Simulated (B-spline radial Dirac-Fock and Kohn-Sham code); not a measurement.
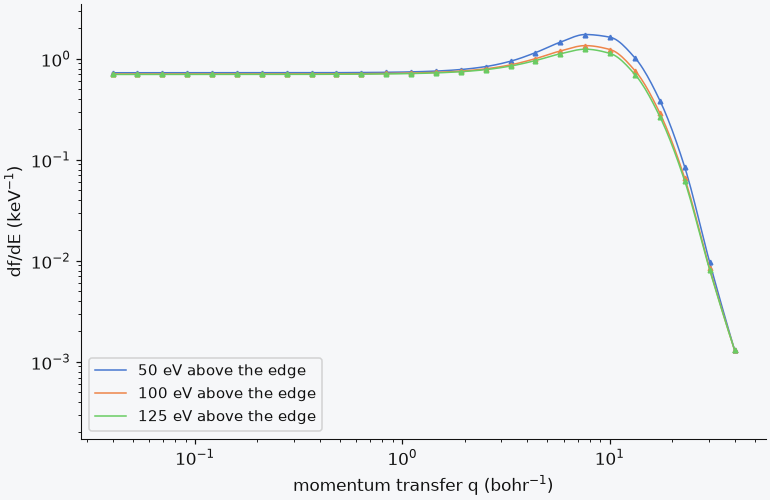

The generalised oscillator strength of one subshell against momentum transfer, at the energies in the key. The figure is for atomic Lv, N3 (4p3/2) edge at 2296.0 eV (a computed orbital energy). The calculation used first Born approximation, a Dirac–Hartree–Slater potential with a Latter tail, continuum alone (no white lines) (a radial B-spline solver).

Is there a maximum at finite q at 125 eV above the edge?

Answer. Yes, 1.25 keV⁻¹ near q = 7.6 bohr⁻¹.

What is the optical limit 125 eV above the edge?

Answer. 0.701 keV⁻¹.
